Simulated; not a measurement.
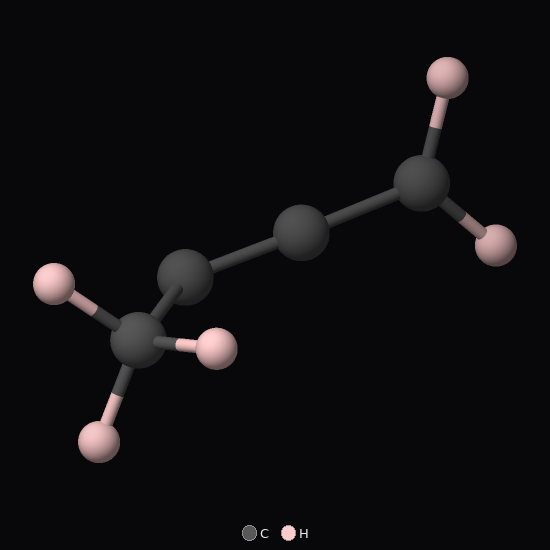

State: charge −1, singlet. The geometry was computed by an optimisation with PBE0-D4/def2-TZVPD. No frequency run is at hand to confirm it as a minimum. Level of theory: RKS B3LYP-D4/def2-TZVPPD.

> Give the dispersion correction at this level.

−24.6 kJ/mol.

The B3LYP-D4/def2-TZVPPD run behind this (9 atoms in its input) took 1.5 s of wall time on 2 threads of AMD EPYC 9B45. The host was shared, so the time is rough. The program was a development build.
